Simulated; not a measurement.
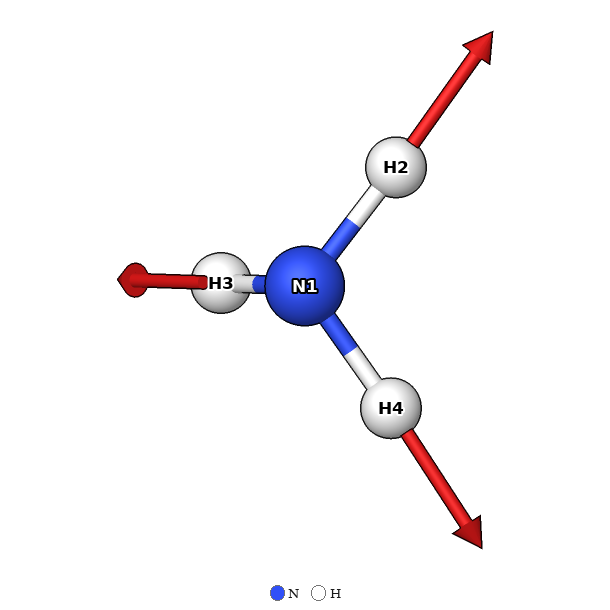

The arrows show one normal mode. Harmonic vibrations computed with RKS PBE0-D4/def2-TZVP at a stationary point of the same level.

> Describe the motion.

Mostly in-phase stretching of 3 N–H bonds.

> At what wavenumber does it lie?

3502 cm⁻¹; it is mode 4 of 6 counted from the lowest.

Time and hardware: a run of the PBE0-D4/def2-TZVP vibrational analysis behind this (4 atoms in its input) took 2.2 s on 4 threads of Arm Neoverse V2. The host was shared, so the time is rough. The program was a development build.
